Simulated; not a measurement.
**MnO: density, localisation and related maps**

```cif
data_structure
_symmetry_space_group_name_H-M 'P 1'
_symmetry_Int_Tables_number 1
_cell_length_a 3.1510
_cell_length_b 3.1510
_cell_length_c 14.9895
_cell_angle_alpha 90.000
_cell_angle_beta 90.000
_cell_angle_gamma 120.000
_cell_volume 128.89
loop_
_atom_site_label
_atom_site_type_symbol
_atom_site_fract_x
_atom_site_fract_y
_atom_site_fract_z
_atom_site_occupancy
Mn1 Mn 0.00000 0.00000 0.00000 1
Mn2 Mn 0.66667 0.33333 0.33333 1
Mn3 Mn 0.33333 0.66667 0.66667 1
Mn4 Mn 0.33333 0.66667 0.16667 1
Mn5 Mn 0.00000 0.00000 0.50000 1
Mn6 Mn 0.66667 0.33333 0.83333 1
O1 O 0.00000 0.00000 0.25000 1
O2 O 0.66667 0.33333 0.58333 1
O3 O 0.33333 0.66667 0.91667 1
O4 O 0.66667 0.33333 0.08333 1
O5 O 0.33333 0.66667 0.41667 1
O6 O 0.00000 0.00000 0.75000 1
```

Space group R-3m; spin-polarised.

Level of theory: DFT r2SCAN, scalar-relativistic, plane waves, PAW.

Core electrons are frozen (PAW), and the valence fields are smoothed inside the atomic spheres.

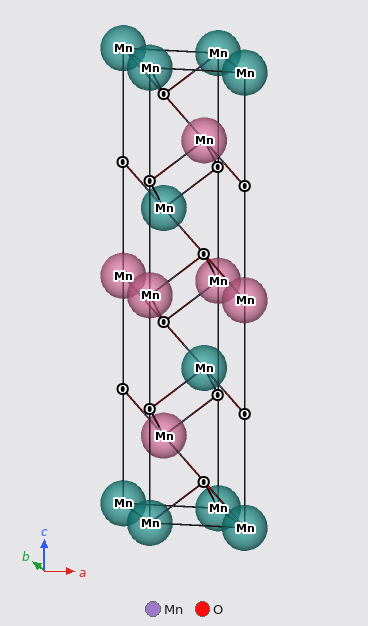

Figure 1. Isosurfaces of the spin density at +0.6 (teal) and −0.6 e/Å³ (pink), seen slightly off an axis. Sticks mark near contacts.

> Describe the spin distribution.

The spin density sits on Mn: +4.2 μB (×3) and −4.2 μB (×3) in one cell of 12 atoms: antiferromagnetic in this solution, which needn't be the ground state, with some nearest magnetic neighbours parallel and some opposed. The cell of the calculation (4 atoms) carries 0.0 μB of net spin moment.

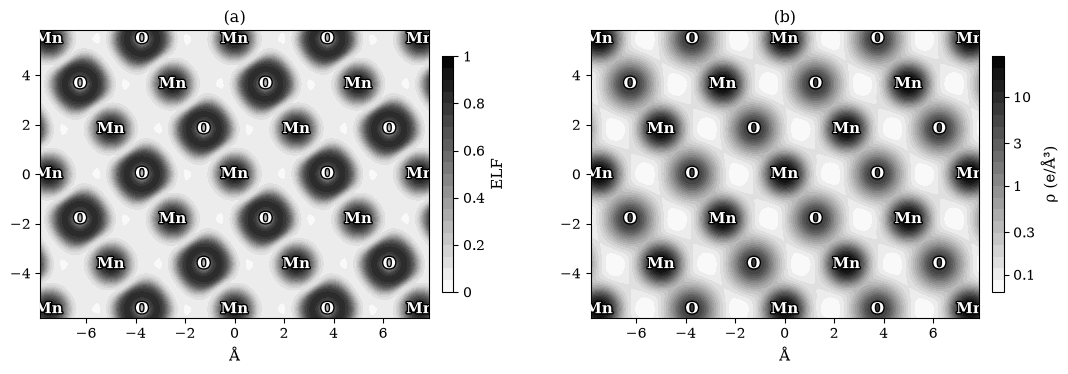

Figure 2. (a) ELF; (b) valence charge density (pseudo) on the (110) plane of the conventional cell.

> Read the bonding off the picture.

- The section cuts through Mn and O sites.
- Mn–O (2.21 Å): ρ is about 0.37 e/Å³ halfway; the ELF peaks at about 0.80 in the valence shell of O, 0.6 Å from its nucleus, and is about 0.15 at the midpoint; no shared electron pair shows on this line.
- Between the atoms the lowest density in this plane is 0.06 e/Å³.
- The features right at Mn lie inside the PAW spheres, where the map follows smoothed inner orbitals and isn't to be read closely.

> Does the calculation make it a metal, or give it a gap?

It is gapped, with a Kohn–Sham gap of 1.7 eV on the k-point mesh, an upper bound to the gap of this method.

The r2SCAN cell relaxation behind this (4 atoms in its input) took 12 s of wall time on 4 threads of Arm Neoverse V2, with a peak memory of 0.5 GiB. The command was `dft run input.yaml --threads 4 --pin off --max-ram 12288MiB --backend cpu --events-out ev --progress --plain --runs-dir out`. The host was shared with other jobs. The program was a development build.
